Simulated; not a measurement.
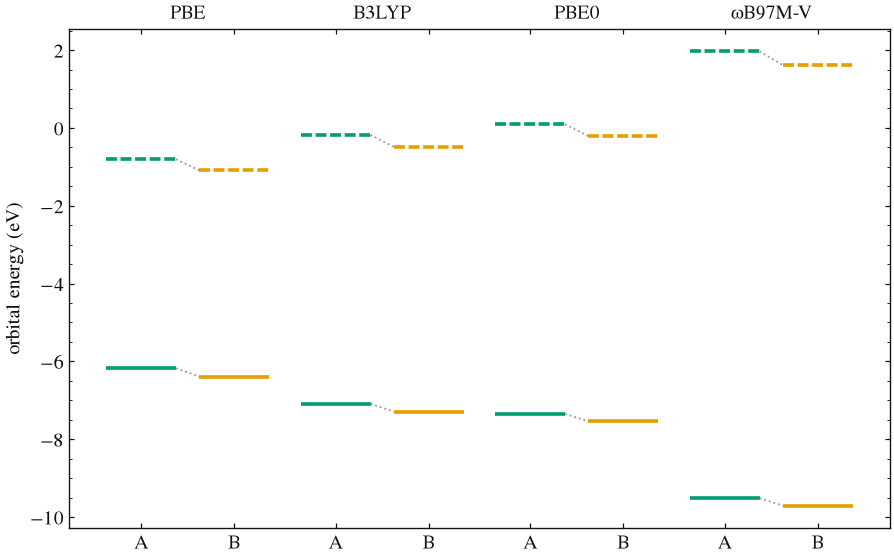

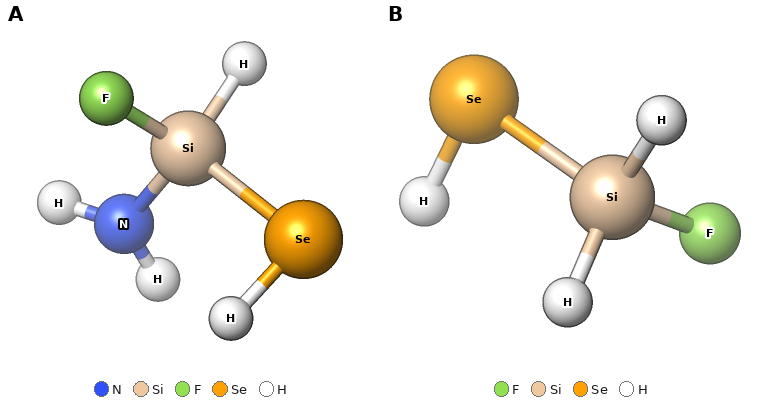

One change: A, SiNH₄SeF (SMILES N[Si@@H](F)[SeH]), becomes B, SiH₃SeF (SMILES F[SiH2][SeH]). NH₂ on Si is replaced by H. HOMO (solid) and LUMO (dashed) computed in def2-TZVPP at PBE0-D4/def2-TZVP geometries, both minima by their frequencies, gas phase. Empty levels above zero depend strongly on the basis.

**What does the change do to HOMO and LUMO?**

PBE: the HOMO falls by 0.21 eV, the LUMO falls by 0.29 eV, and the separation goes from 5.37 to 5.30 eV. B3LYP: the HOMO falls by 0.20 eV, the LUMO falls by 0.31 eV, and the separation goes from 6.91 to 6.80 eV. PBE0: the HOMO falls by 0.20 eV, the LUMO falls by 0.31 eV, and the separation goes from 7.44 to 7.33 eV. ωB97M-V: the HOMO falls by 0.19 eV, the LUMO falls by 0.36 eV, and the separation goes from 11.49 to 11.32 eV.

**Do the functionals agree on the effect?**

They agree on the direction for both levels; the HOMO shift lies between −0.21 and −0.19 eV and the LUMO shift between −0.36 and −0.29 eV, while the separations themselves differ by up to 6.1 eV between functionals.
